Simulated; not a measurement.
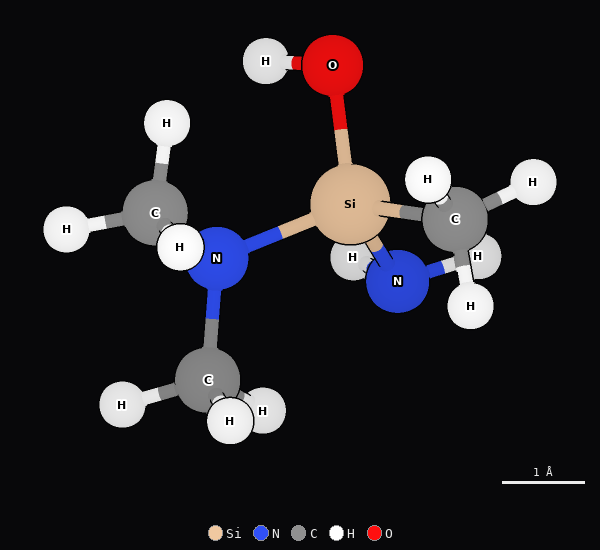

Figure 1. The structure as given in the input (ball-and-stick view, seen at a tilt).

## Molecular dynamics, with input and output: C3H12N2OSi (part 1 of 2)

The run: molecular dynamics of C3H12N2OSi. Method and program: RKS PBE/STO-3G.

It belongs to a series of runs on one base structure; here: dynamics from the start.

**The input**
```yaml
crystal:
  periodic: [false, false, false]
  atoms:
    - { symbol: Si, position_ang: [0.021112, 0.024783, 0.04729] }
    - { symbol: "N", position_ang: [0.113925, -0.379845, 1.782792] }
    - { symbol: C, position_ang: [-1.199892, -0.48066, 2.495984] }
    - { symbol: H, position_ang: [-1.922511, -1.027004, 1.853156] }
    - { symbol: H, position_ang: [-1.076633, -1.050461, 3.444151] }
    - { symbol: H, position_ang: [-1.652285, 0.508161, 2.762366] }
    - { symbol: C, position_ang: [1.102218, 0.41139, 2.586086] }
    - { symbol: H, position_ang: [1.384985, -0.147026, 3.50673] }
    - { symbol: H, position_ang: [2.008679, 0.567482, 1.963943] }
    - { symbol: H, position_ang: [0.719678, 1.412252, 2.908836] }
    - { symbol: "N", position_ang: [1.752538, 0.117285, -0.409327] }
    - { symbol: H, position_ang: [2.171753, -0.858349, -0.383012] }
    - { symbol: H, position_ang: [1.817762, 0.370029, -1.438404] }
    - { symbol: C, position_ang: [-0.7824, 1.64587, -0.478254] }
    - { symbol: H, position_ang: [-1.834837, 1.69545, -0.152324] }
    - { symbol: H, position_ang: [-0.251287, 2.509625, -0.044343] }
    - { symbol: H, position_ang: [-0.767668, 1.759047, -1.575772] }
    - { symbol: O, position_ang: [-0.956723, -1.20808, -0.65966] }
    - { symbol: H, position_ang: [-0.584316, -2.066048, -0.217535] }
basis:
  gaussian: { orbitals: STO-3G }
hamiltonian:
  xc: pbe
md:
  timestep: 0.25
  n_steps: 143
  ensemble: nve
  temperature: 200.0
  initial_velocities: maxwell_boltzmann
  seed: 731271
  masses: [{ species: H, mass: 10.0 }]
```

Launched with:
```bash
dft run input.yaml --threads 1 --pin off --max-ram 2048MiB --backend cpu --events-out ev --progress --plain --runs-dir out
```

**Log**
```
Engine: dft, x86_64-unknown-linux-gnu
Functional definition: PBE
  parameter kappa = 0.804
  parameter beta = 0.06672455060314922
  exchange = pbe_x(kappa = kappa, mu = beta*pi^2/3)
  correlation = pbe_c(beta = beta)
753 factors; integrals over basis functions are off by at most 1.4e-5 eV
mean field evaluation 1: about -15996.7081 eV, gradient 3.4e1 eV
mean field evaluation 2: about -15993.7073 eV, gradient 4.7e1 eV
mean field evaluation 4: about -16000.4320 eV, gradient 2.5e0 eV
mean field evaluation 8: about -16000.2597 eV, gradient 4.6e-2 eV
mean field evaluation 16: about -16000.2597 eV, gradient 9.6e-6 eV
mean field -16000.25968005 eV, -587.9986978763 hartree, gradient 9.6e-6 eV, S^2 0.000000; 0 other end points of the search recorded, 0 dependent functions left out
the calculation of the forces begins
reference -16000.25971137 eV, -587.9986990274 hartree; 33, 33 occupied and 18, 18 virtual orbitals, 753 factors
md step     0: t =     0.00 fs  T =   200.0 K  F+E_penalty+E_count = -16000.25968005 eV  E_kin = 0.439484 eV  conserved = -15999.82019605 eV  (24 SCF iters)
these checks for a lower state are left out or cut short: starts, cluster_reference, orbital_swaps, neighbouring_geometries, increment
753 factors; integrals over basis functions are off by at most 1.4e-5 eV
mean field -16000.25906638 eV, -587.9986753244 hartree, gradient 2.5e-5 eV, S^2 0.000000; 0 other end points of the search recorded, 0 dependent functions left out
the calculation of the forces begins
reference -16000.25909770 eV, -587.9986764753 hartree; 33, 33 occupied and 18, 18 virtual orbitals, 753 factors
md step     1: t =     0.25 fs  T =   199.7 K  F+E_penalty+E_count = -16000.25906638 eV  E_kin = 0.438871 eV  conserved = -15999.82019527 eV  (20 SCF iters)
[... from here on the SCF iterations and repeated set-up lines of each step are left out, up to the last step ...]
md step     2: t =     0.50 fs  T =   198.9 K  F+E_penalty+E_count = -16000.25730164 eV  E_kin = 0.437108 eV  conserved = -15999.82019395 eV  (20 SCF iters)
md step     3: t =     0.75 fs  T =   197.6 K  F+E_penalty+E_count = -16000.25441214 eV  E_kin = 0.434221 eV  conserved = -15999.82019125 eV  (20 SCF iters)
md step     4: t =     1.00 fs  T =   195.8 K  F+E_penalty+E_count = -16000.25044057 eV  E_kin = 0.430253 eV  conserved = -15999.82018768 eV  (20 SCF iters)
md step     5: t =     1.25 fs  T =   193.5 K  F+E_penalty+E_count = -16000.24544337 eV  E_kin = 0.425260 eV  conserved = -15999.82018326 eV  (20 SCF iters)
md step     6: t =     1.50 fs  T =   190.8 K  F+E_penalty+E_count = -16000.23949017 eV  E_kin = 0.419312 eV  conserved = -15999.82017811 eV  (20 SCF iters)
md step     7: t =     1.75 fs  T =   187.7 K  F+E_penalty+E_count = -16000.23266275 eV  E_kin = 0.412490 eV  conserved = -15999.82017258 eV  (20 SCF iters)
md step     8: t =     2.00 fs  T =   184.3 K  F+E_penalty+E_count = -16000.22505276 eV  E_kin = 0.404886 eV  conserved = -15999.82016652 eV  (20 SCF iters)
md step     9: t =     2.25 fs  T =   180.5 K  F+E_penalty+E_count = -16000.21676046 eV  E_kin = 0.396601 eV  conserved = -15999.82015956 eV  (20 SCF iters)
md step    10: t =     2.50 fs  T =   176.5 K  F+E_penalty+E_count = -16000.20789431 eV  E_kin = 0.387742 eV  conserved = -15999.82015245 eV  (21 SCF iters)
md step    11: t =     2.75 fs  T =   172.2 K  F+E_penalty+E_count = -16000.19856725 eV  E_kin = 0.378422 eV  conserved = -15999.82014514 eV  (21 SCF iters)
md step    12: t =     3.00 fs  T =   167.8 K  F+E_penalty+E_count = -16000.18889581 eV  E_kin = 0.368758 eV  conserved = -15999.82013773 eV  (20 SCF iters)
md step    13: t =     3.25 fs  T =   163.3 K  F+E_penalty+E_count = -16000.17899788 eV  E_kin = 0.358868 eV  conserved = -15999.82013020 eV  (21 SCF iters)
md step    14: t =     3.50 fs  T =   158.8 K  F+E_penalty+E_count = -16000.16899145 eV  E_kin = 0.348868 eV  conserved = -15999.82012296 eV  (20 SCF iters)
md step    15: t =     3.75 fs  T =   154.2 K  F+E_penalty+E_count = -16000.15899177 eV  E_kin = 0.338876 eV  conserved = -15999.82011597 eV  (20 SCF iters)
md step    16: t =     4.00 fs  T =   149.7 K  F+E_penalty+E_count = -16000.14911027 eV  E_kin = 0.329001 eV  conserved = -15999.82010934 eV  (20 SCF iters)
md step    17: t =     4.25 fs  T =   145.3 K  F+E_penalty+E_count = -16000.13945260 eV  E_kin = 0.319349 eV  conserved = -15999.82010317 eV  (20 SCF iters)
md step    18: t =     4.50 fs  T =   141.1 K  F+E_penalty+E_count = -16000.13011711 eV  E_kin = 0.310020 eV  conserved = -15999.82009756 eV  (21 SCF iters)
md step    19: t =     4.75 fs  T =   137.0 K  F+E_penalty+E_count = -16000.12119343 eV  E_kin = 0.301101 eV  conserved = -15999.82009257 eV  (21 SCF iters)
md step    20: t =     5.00 fs  T =   133.2 K  F+E_penalty+E_count = -16000.11276138 eV  E_kin = 0.292673 eV  conserved = -15999.82008852 eV  (20 SCF iters)
md step    21: t =     5.25 fs  T =   129.6 K  F+E_penalty+E_count = -16000.10488905 eV  E_kin = 0.284804 eV  conserved = -15999.82008497 eV  (20 SCF iters)
md step    22: t =     5.50 fs  T =   126.3 K  F+E_penalty+E_count = -16000.09763348 eV  E_kin = 0.277551 eV  conserved = -15999.82008237 eV  (21 SCF iters)
md step    23: t =     5.75 fs  T =   123.3 K  F+E_penalty+E_count = -16000.09103839 eV  E_kin = 0.270958 eV  conserved = -15999.82008043 eV  (25 SCF iters)
md step    24: t =     6.00 fs  T =   120.6 K  F+E_penalty+E_count = -16000.08513503 eV  E_kin = 0.265056 eV  conserved = -15999.82007932 eV  (21 SCF iters)
md step    25: t =     6.25 fs  T =   118.3 K  F+E_penalty+E_count = -16000.07994129 eV  E_kin = 0.259862 eV  conserved = -15999.82007903 eV  (21 SCF iters)
md step    26: t =     6.50 fs  T =   116.2 K  F+E_penalty+E_count = -16000.07546196 eV  E_kin = 0.255382 eV  conserved = -15999.82007954 eV  (21 SCF iters)
md step    27: t =     6.75 fs  T =   114.5 K  F+E_penalty+E_count = -16000.07168894 eV  E_kin = 0.251608 eV  conserved = -15999.82008079 eV  (20 SCF iters)
md step    28: t =     7.00 fs  T =   113.1 K  F+E_penalty+E_count = -16000.06860189 eV  E_kin = 0.248519 eV  conserved = -15999.82008281 eV  (21 SCF iters)
md step    29: t =     7.25 fs  T =   112.0 K  F+E_penalty+E_count = -16000.06616869 eV  E_kin = 0.246083 eV  conserved = -15999.82008551 eV  (20 SCF iters)
md step    30: t =     7.50 fs  T =   111.2 K  F+E_penalty+E_count = -16000.06434647 eV  E_kin = 0.244258 eV  conserved = -15999.82008881 eV  (21 SCF iters)
md step    31: t =     7.75 fs  T =   110.6 K  F+E_penalty+E_count = -16000.06308260 eV  E_kin = 0.242990 eV  conserved = -15999.82009255 eV  (21 SCF iters)
md step    32: t =     8.00 fs  T =   110.2 K  F+E_penalty+E_count = -16000.06231620 eV  E_kin = 0.242219 eV  conserved = -15999.82009684 eV  (21 SCF iters)
md step    33: t =     8.25 fs  T =   110.1 K  F+E_penalty+E_count = -16000.06197897 eV  E_kin = 0.241877 eV  conserved = -15999.82010148 eV  (20 SCF iters)
md step    34: t =     8.50 fs  T =   110.1 K  F+E_penalty+E_count = -16000.06199701 eV  E_kin = 0.241891 eV  conserved = -15999.82010639 eV  (21 SCF iters)
md step    35: t =     8.75 fs  T =   110.2 K  F+E_penalty+E_count = -16000.06229223 eV  E_kin = 0.242181 eV  conserved = -15999.82011147 eV  (21 SCF iters)
md step    36: t =     9.00 fs  T =   110.4 K  F+E_penalty+E_count = -16000.06278396 eV  E_kin = 0.242667 eV  conserved = -15999.82011661 eV  (21 SCF iters)
md step    37: t =     9.25 fs  T =   110.7 K  F+E_penalty+E_count = -16000.06339052 eV  E_kin = 0.243269 eV  conserved = -15999.82012172 eV  (20 SCF iters)
md step    38: t =     9.50 fs  T =   111.0 K  F+E_penalty+E_count = -16000.06403083 eV  E_kin = 0.243904 eV  conserved = -15999.82012670 eV  (20 SCF iters)
md step    39: t =     9.75 fs  T =   111.3 K  F+E_penalty+E_count = -16000.06462607 eV  E_kin = 0.244495 eV  conserved = -15999.82013153 eV  (20 SCF iters)
md step    40: t =    10.00 fs  T =   111.5 K  F+E_penalty+E_count = -16000.06510087 eV  E_kin = 0.244965 eV  conserved = -15999.82013597 eV  (21 SCF iters)
md step    41: t =    10.25 fs  T =   111.6 K  F+E_penalty+E_count = -16000.06538520 eV  E_kin = 0.245245 eV  conserved = -15999.82014000 eV  (21 SCF iters)
md step    42: t =    10.50 fs  T =   111.6 K  F+E_penalty+E_count = -16000.06541540 eV  E_kin = 0.245272 eV  conserved = -15999.82014355 eV  (21 SCF iters)
md step    43: t =    10.75 fs  T =   111.5 K  F+E_penalty+E_count = -16000.06513567 eV  E_kin = 0.244989 eV  conserved = -15999.82014676 eV  (20 SCF iters)
md step    44: t =    11.00 fs  T =   111.2 K  F+E_penalty+E_count = -16000.06449836 eV  E_kin = 0.244349 eV  conserved = -15999.82014921 eV  (21 SCF iters)
md step    45: t =    11.25 fs  T =   110.7 K  F+E_penalty+E_count = -16000.06346587 eV  E_kin = 0.243315 eV  conserved = -15999.82015094 eV  (21 SCF iters)
md step    46: t =    11.50 fs  T =   110.1 K  F+E_penalty+E_count = -16000.06201093 eV  E_kin = 0.241859 eV  conserved = -15999.82015206 eV  (20 SCF iters)
md step    47: t =    11.75 fs  T =   109.2 K  F+E_penalty+E_count = -16000.06011695 eV  E_kin = 0.239964 eV  conserved = -15999.82015247 eV  (20 SCF iters)
md step    48: t =    12.00 fs  T =   108.1 K  F+E_penalty+E_count = -16000.05777859 eV  E_kin = 0.237626 eV  conserved = -15999.82015219 eV  (25 SCF iters)
md step    49: t =    12.25 fs  T =   106.9 K  F+E_penalty+E_count = -16000.05500175 eV  E_kin = 0.234851 eV  conserved = -15999.82015120 eV  (21 SCF iters)
md step    50: t =    12.50 fs  T =   105.4 K  F+E_penalty+E_count = -16000.05180354 eV  E_kin = 0.231654 eV  conserved = -15999.82014954 eV  (21 SCF iters)
md step    51: t =    12.75 fs  T =   103.8 K  F+E_penalty+E_count = -16000.04821189 eV  E_kin = 0.228065 eV  conserved = -15999.82014718 eV  (21 SCF iters)
md step    52: t =    13.00 fs  T =   102.0 K  F+E_penalty+E_count = -16000.04426529 eV  E_kin = 0.224121 eV  conserved = -15999.82014433 eV  (21 SCF iters)
md step    53: t =    13.25 fs  T =   100.1 K  F+E_penalty+E_count = -16000.04001153 eV  E_kin = 0.219871 eV  conserved = -15999.82014087 eV  (22 SCF iters)
md step    54: t =    13.50 fs  T =    98.0 K  F+E_penalty+E_count = -16000.03550703 eV  E_kin = 0.215370 eV  conserved = -15999.82013664 eV  (21 SCF iters)
md step    55: t =    13.75 fs  T =    95.9 K  F+E_penalty+E_count = -16000.03081647 eV  E_kin = 0.210684 eV  conserved = -15999.82013212 eV  (21 SCF iters)
md step    56: t =    14.00 fs  T =    93.7 K  F+E_penalty+E_count = -16000.02601051 eV  E_kin = 0.205883 eV  conserved = -15999.82012746 eV  (22 SCF iters)
md step    57: t =    14.25 fs  T =    91.5 K  F+E_penalty+E_count = -16000.02116442 eV  E_kin = 0.201042 eV  conserved = -15999.82012255 eV  (21 SCF iters)
md step    58: t =    14.50 fs  T =    89.3 K  F+E_penalty+E_count = -16000.01635722 eV  E_kin = 0.196240 eV  conserved = -15999.82011757 eV  (21 SCF iters)
md step    59: t =    14.75 fs  T =    87.2 K  F+E_penalty+E_count = -16000.01166948 eV  E_kin = 0.191557 eV  conserved = -15999.82011257 eV  (22 SCF iters)
md step    60: t =    15.00 fs  T =    85.1 K  F+E_penalty+E_count = -16000.00718197 eV  E_kin = 0.187074 eV  conserved = -15999.82010765 eV  (22 SCF iters)
md step    61: t =    15.25 fs  T =    83.2 K  F+E_penalty+E_count = -16000.00297384 eV  E_kin = 0.182871 eV  conserved = -15999.82010295 eV  (21 SCF iters)
md step    62: t =    15.50 fs  T =    81.5 K  F+E_penalty+E_count = -15999.99912087 eV  E_kin = 0.179022 eV  conserved = -15999.82009855 eV  (22 SCF iters)
md step    63: t =    15.75 fs  T =    79.9 K  F+E_penalty+E_count = -15999.99569366 eV  E_kin = 0.175599 eV  conserved = -15999.82009435 eV  (21 SCF iters)
md step    64: t =    16.00 fs  T =    78.6 K  F+E_penalty+E_count = -15999.99275689 eV  E_kin = 0.172666 eV  conserved = -15999.82009086 eV  (22 SCF iters)
md step    65: t =    16.25 fs  T =    77.5 K  F+E_penalty+E_count = -15999.99036658 eV  E_kin = 0.170279 eV  conserved = -15999.82008795 eV  (21 SCF iters)
md step    66: t =    16.50 fs  T =    76.7 K  F+E_penalty+E_count = -15999.98856964 eV  E_kin = 0.168484 eV  conserved = -15999.82008568 eV  (21 SCF iters)
md step    67: t =    16.75 fs  T =    76.1 K  F+E_penalty+E_count = -15999.98740253 eV  E_kin = 0.167318 eV  conserved = -15999.82008413 eV  (21 SCF iters)
md step    68: t =    17.00 fs  T =    75.9 K  F+E_penalty+E_count = -15999.98689037 eV  E_kin = 0.166807 eV  conserved = -15999.82008332 eV  (23 SCF iters)
md step    69: t =    17.25 fs  T =    76.0 K  F+E_penalty+E_count = -15999.98704629 eV  E_kin = 0.166963 eV  conserved = -15999.82008333 eV  (23 SCF iters)
md step    70: t =    17.50 fs  T =    76.4 K  F+E_penalty+E_count = -15999.98787025 eV  E_kin = 0.167787 eV  conserved = -15999.82008347 eV  (23 SCF iters)
md step    71: t =    17.75 fs  T =    77.0 K  F+E_penalty+E_count = -15999.98935168 eV  E_kin = 0.169267 eV  conserved = -15999.82008503 eV  (23 SCF iters)
md step    72: t =    18.00 fs  T =    78.0 K  F+E_penalty+E_count = -15999.99146564 eV  E_kin = 0.171378 eV  conserved = -15999.82008731 eV  (25 SCF iters)
md step    73: t =    18.25 fs  T =    79.2 K  F+E_penalty+E_count = -15999.99417590 eV  E_kin = 0.174086 eV  conserved = -15999.82009029 eV  (21 SCF iters)
md step    74: t =    18.50 fs  T =    80.7 K  F+E_penalty+E_count = -15999.99743494 eV  E_kin = 0.177341 eV  conserved = -15999.82009388 eV  (21 SCF iters)
md step    75: t =    18.75 fs  T =    82.4 K  F+E_penalty+E_count = -16000.00118506 eV  E_kin = 0.181087 eV  conserved = -15999.82009808 eV  (22 SCF iters)
md step    76: t =    19.00 fs  T =    84.3 K  F+E_penalty+E_count = -16000.00535939 eV  E_kin = 0.185257 eV  conserved = -15999.82010277 eV  (21 SCF iters)
md step    77: t =    19.25 fs  T =    86.4 K  F+E_penalty+E_count = -16000.00988363 eV  E_kin = 0.189776 eV  conserved = -15999.82010800 eV  (22 SCF iters)
md step    78: t =    19.50 fs  T =    88.5 K  F+E_penalty+E_count = -16000.01467693 eV  E_kin = 0.194564 eV  conserved = -15999.82011332 eV  (21 SCF iters)
md step    79: t =    19.75 fs  T =    90.8 K  F+E_penalty+E_count = -16000.01965470 eV  E_kin = 0.199536 eV  conserved = -15999.82011878 eV  (22 SCF iters)
md step    80: t =    20.00 fs  T =    93.1 K  F+E_penalty+E_count = -16000.02472972 eV  E_kin = 0.204605 eV  conserved = -15999.82012428 eV  (22 SCF iters)
md step    81: t =    20.25 fs  T =    95.4 K  F+E_penalty+E_count = -16000.02981426 eV  E_kin = 0.209685 eV  conserved = -15999.82012972 eV  (20 SCF iters)
md step    82: t =    20.50 fs  T =    97.7 K  F+E_penalty+E_count = -16000.03482183 eV  E_kin = 0.214687 eV  conserved = -15999.82013493 eV  (20 SCF iters)
md step    83: t =    20.75 fs  T =    99.9 K  F+E_penalty+E_count = -16000.03966920 eV  E_kin = 0.219529 eV  conserved = -15999.82013983 eV  (21 SCF iters)
md step    84: t =    21.00 fs  T =   102.0 K  F+E_penalty+E_count = -16000.04427808 eV  E_kin = 0.224134 eV  conserved = -15999.82014435 eV  (20 SCF iters)
md step    85: t =    21.25 fs  T =   104.0 K  F+E_penalty+E_count = -16000.04857660 eV  E_kin = 0.228428 eV  conserved = -15999.82014834 eV  (21 SCF iters)
md step    86: t =    21.50 fs  T =   105.7 K  F+E_penalty+E_count = -16000.05250095 eV  E_kin = 0.232349 eV  conserved = -15999.82015174 eV  (20 SCF iters)
md step    87: t =    21.75 fs  T =   107.3 K  F+E_penalty+E_count = -16000.05599646 eV  E_kin = 0.235842 eV  conserved = -15999.82015451 eV  (22 SCF iters)
md step    88: t =    22.00 fs  T =   108.7 K  F+E_penalty+E_count = -16000.05901839 eV  E_kin = 0.238862 eV  conserved = -15999.82015637 eV  (22 SCF iters)
md step    89: t =    22.25 fs  T =   109.8 K  F+E_penalty+E_count = -16000.06153350 eV  E_kin = 0.241376 eV  conserved = -15999.82015775 eV  (22 SCF iters)
md step    90: t =    22.50 fs  T =   110.7 K  F+E_penalty+E_count = -16000.06351920 eV  E_kin = 0.243361 eV  conserved = -15999.82015840 eV  (21 SCF iters)
md step    91: t =    22.75 fs  T =   111.4 K  F+E_penalty+E_count = -16000.06496469 eV  E_kin = 0.244806 eV  conserved = -15999.82015848 eV  (22 SCF iters)
md step    92: t =    23.00 fs  T =   111.8 K  F+E_penalty+E_count = -16000.06587007 eV  E_kin = 0.245712 eV  conserved = -15999.82015774 eV  (22 SCF iters)
md step    93: t =    23.25 fs  T =   112.0 K  F+E_penalty+E_count = -16000.06624679 eV  E_kin = 0.246090 eV  conserved = -15999.82015635 eV  (22 SCF iters)
md step    94: t =    23.50 fs  T =   111.9 K  F+E_penalty+E_count = -16000.06611644 eV  E_kin = 0.245962 eV  conserved = -15999.82015437 eV  (21 SCF iters)
md step    95: t =    23.75 fs  T =   111.7 K  F+E_penalty+E_count = -16000.06550963 eV  E_kin = 0.245358 eV  conserved = -15999.82015142 eV  (21 SCF iters)
md step    96: t =    24.00 fs  T =   111.2 K  F+E_penalty+E_count = -16000.06446660 eV  E_kin = 0.244318 eV  conserved = -15999.82014844 eV  (24 SCF iters)
md step    97: t =    24.25 fs  T =   110.5 K  F+E_penalty+E_count = -16000.06303356 eV  E_kin = 0.242888 eV  conserved = -15999.82014513 eV  (21 SCF iters)
md step    98: t =    24.50 fs  T =   109.7 K  F+E_penalty+E_count = -16000.06126289 eV  E_kin = 0.241121 eV  conserved = -15999.82014154 eV  (21 SCF iters)
md step    99: t =    24.75 fs  T =   108.8 K  F+E_penalty+E_count = -16000.05921145 eV  E_kin = 0.239074 eV  conserved = -15999.82013778 eV  (21 SCF iters)
md step   100: t =    25.00 fs  T =   107.8 K  F+E_penalty+E_count = -16000.05693911 eV  E_kin = 0.236805 eV  conserved = -15999.82013393 eV  (21 SCF iters)
md step   101: t =    25.25 fs  T =   106.7 K  F+E_penalty+E_count = -16000.05450727 eV  E_kin = 0.234377 eV  conserved = -15999.82013006 eV  (21 SCF iters)
md step   102: t =    25.50 fs  T =   105.5 K  F+E_penalty+E_count = -16000.05197756 eV  E_kin = 0.231851 eV  conserved = -15999.82012628 eV  (21 SCF iters)
md step   103: t =    25.75 fs  T =   104.3 K  F+E_penalty+E_count = -16000.04941057 eV  E_kin = 0.229288 eV  conserved = -15999.82012276 eV  (20 SCF iters)
md step   104: t =    26.00 fs  T =   103.2 K  F+E_penalty+E_count = -16000.04686417 eV  E_kin = 0.226745 eV  conserved = -15999.82011935 eV  (21 SCF iters)
md step   105: t =    26.25 fs  T =   102.1 K  F+E_penalty+E_count = -16000.04439320 eV  E_kin = 0.224277 eV  conserved = -15999.82011621 eV  (21 SCF iters)
md step   106: t =    26.50 fs  T =   101.0 K  F+E_penalty+E_count = -16000.04204801 eV  E_kin = 0.221935 eV  conserved = -15999.82011339 eV  (20 SCF iters)
md step   107: t =    26.75 fs  T =   100.0 K  F+E_penalty+E_count = -16000.03987388 eV  E_kin = 0.219763 eV  conserved = -15999.82011094 eV  (20 SCF iters)
md step   108: t =    27.00 fs  T =    99.1 K  F+E_penalty+E_count = -16000.03791033 eV  E_kin = 0.217801 eV  conserved = -15999.82010884 eV  (20 SCF iters)
md step   109: t =    27.25 fs  T =    98.3 K  F+E_penalty+E_count = -16000.03619085 eV  E_kin = 0.216084 eV  conserved = -15999.82010717 eV  (20 SCF iters)
md step   110: t =    27.50 fs  T =    97.7 K  F+E_penalty+E_count = -16000.03474250 eV  E_kin = 0.214637 eV  conserved = -15999.82010590 eV  (20 SCF iters)
```

Time and hardware: the PBE/STO-3G dynamics run behind this (19 atoms in its input) needed 24 min of wall time on one thread of Intel Xeon at 2.5 GHz (Skylake/Cascade Lake), with a peak memory of 0.12 GiB. The host was shared with other jobs. The program was a development build.
